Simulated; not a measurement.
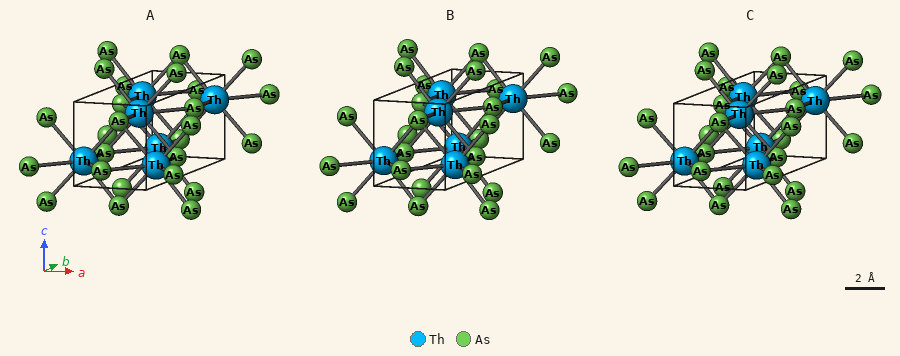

3 geometries from one relaxation of a crystal of ThAs (built on the CrB type) (coarse preliminary run), in shuffled order. A ball-and-stick model of the conventional cell (2 times the calculation's cell), seen slightly off an axis. Lengths and directions refer to the drawn axes.

Case: volume 25.914 Å^3/atom.

Theory: DFT PBEsol, scalar-relativistic, plane waves, PAW. Settings: plane-wave cutoff 420 eV; k-point mesh 4 × 4 × 4; occupations gaussian; smearing width 0.05 eV; no spin polarisation; cell relaxed at fixed volume; force threshold 0.04 eV/Å; at most 40 steps.

### Put them in the order of the run, from the start to the converged end.

C, A, B. They are steps 0, 1, 6, at +15.6 meV per atom, +4.8 meV per atom relative to the last. Over 5 accepted moves (6 points after the start) the energy falls by 15.6 meV per atom. The largest force component goes from 0.16 to 0.021 eV/Å. The pressure goes from −1.10 to −3.38 GPa. At 1 point the geometry stayed and the basis and grid were re-selected for the new cell (energy shift of less than 0.05 meV per atom at most each time). The largest moves relative to the cell, 0.069 Å, are those of Th atoms. By element the largest moves are Th 0.069 Å, As 0.042 Å. The drawn cell changes at constant volume: a 4.004 → 3.960 Å (−1.1 %), b 11.897 → 11.577 Å (−2.7 %), c 4.352 → 4.523 Å (+3.9 %). Some distances before and after: As–Th 3.572 → 3.403 Å, As–Th 2.966 → 3.012 Å, As–Th 2.990 → 3.021 Å. The space group stays Cmcm (No. 63). The run took 15 s on 4 threads of Arm Neoverse V1 (shared host), peak memory 0.49 GiB.
